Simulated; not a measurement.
# The potential across Hf₂CF₂ MXene monolayer

Hf₂CF₂ MXene monolayer between vacuum on both sides (PBE-D3(BJ), 18 × 18 k-points in the plane). The curve is the electrostatic potential energy of an electron, averaged over planes parallel to the surface; zero is the Fermi level.

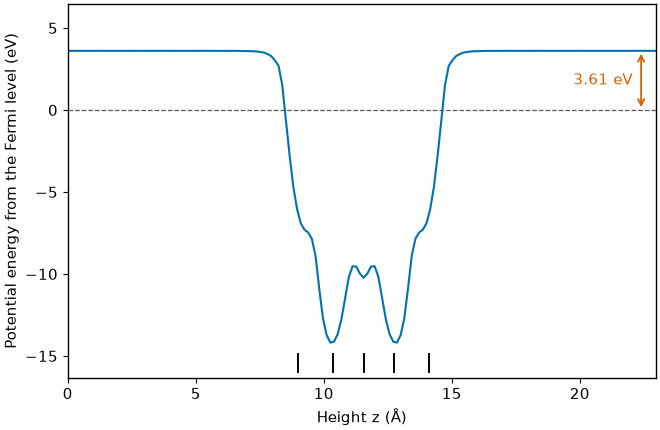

Away from the layers the potential is flat, and its height above the Fermi level is the work function: 3.61 eV on both faces. The ticks at the foot mark the five atomic layers, 5.1 Å from the first to the last. Near the atoms the curve depends on how their cores are smoothed; only its flat parts count here. The sheet is a model: the run doesn't tell whether it can be made.

Values given without a source come from calculations.

The run (SCF, bands and DOS, PBE-D3(BJ), Hf2CF2, 5 atoms, k-mesh 18×18×1, cutoff 420 eV) took 36 s on 2 threads of Arm Neoverse V2, shared host.
